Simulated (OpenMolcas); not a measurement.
A ladder of methods for AlHClF (SMILES [F][AlH][Cl])

AlHClF: 4 atoms, total charge 0, spin state singlet. SMILES: `[F][AlH][Cl]`. Geometry: a GFN2-xTB relaxation, a rough one for these elements and not checked as a minimum.

```xyz
4

F     0.5115   -0.9613    1.2479
Al    0.0626    0.0413    0.0184
Cl   -1.6147   -0.2460   -1.0636
H     1.0406    1.1660   -0.2027
```

Each level gives the energy change with the F1–Al2 bond stretched from 1.649 to 2.473 Å (eV). The values are calculated.

```
                     level                   kind     program  value (eV)  less FCI/STO-3G  CPU time (all runs)
 SVWN5/STO-3G (restricted)                    LDA  OpenMolcas        4.68            +0.67                8.2 s
   PBE/STO-3G (restricted)                    GGA  OpenMolcas        4.35            +0.34                9.6 s
M06-2X/STO-3G (restricted)        hybrid meta-GGA  OpenMolcas        5.05            +1.04                 10 s
  PBE0/STO-3G (restricted)          global hybrid  OpenMolcas        4.76            +0.75                8.7 s
        CASPT2(2,2)/STO-3G         multireference  OpenMolcas        3.99            -0.02                3.4 s
          MRCI(2,2)/STO-3G         multireference  OpenMolcas        3.94            -0.07                3.8 s
  ACPF/STO-3G (restricted)  coupled cluster or CI  OpenMolcas        3.31            -0.70                3.7 s
                FCI/STO-3G     exact in the basis  OpenMolcas        4.01             0.00              3.7 min
```

FCI/STO-3G is exact within its basis and frozen core, so for wave-function methods in that basis the difference is their error; functionals converge differently with the basis, so for them it is only a difference. The first shape isn't each level's own minimum. The values span 3.31 to 5.05 eV. All rows use very small basis sets, so even the best lies far from the true value. Times are those of the runs behind each value, whatever else they computed, on shared processors: orders of magnitude only.

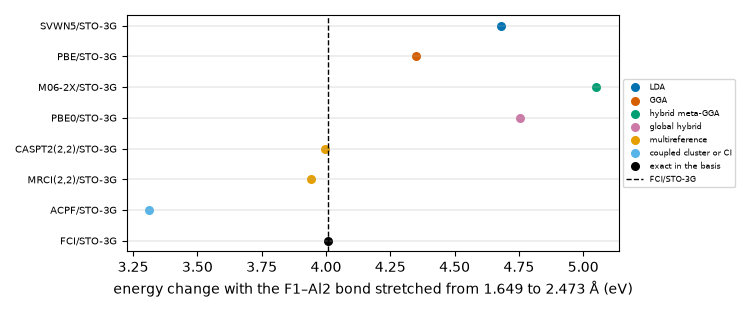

The values of the table, level by level.

Timing: 16 timed runs behind this (inputs of 4 atoms) took 1.7 s to 2.1 min of wall time each (median 4.2 s), on one thread of Arm Neoverse V1. Launch command of the longest: `pymolcas step2.inp > step2.log`. The hosts were shared with other jobs.
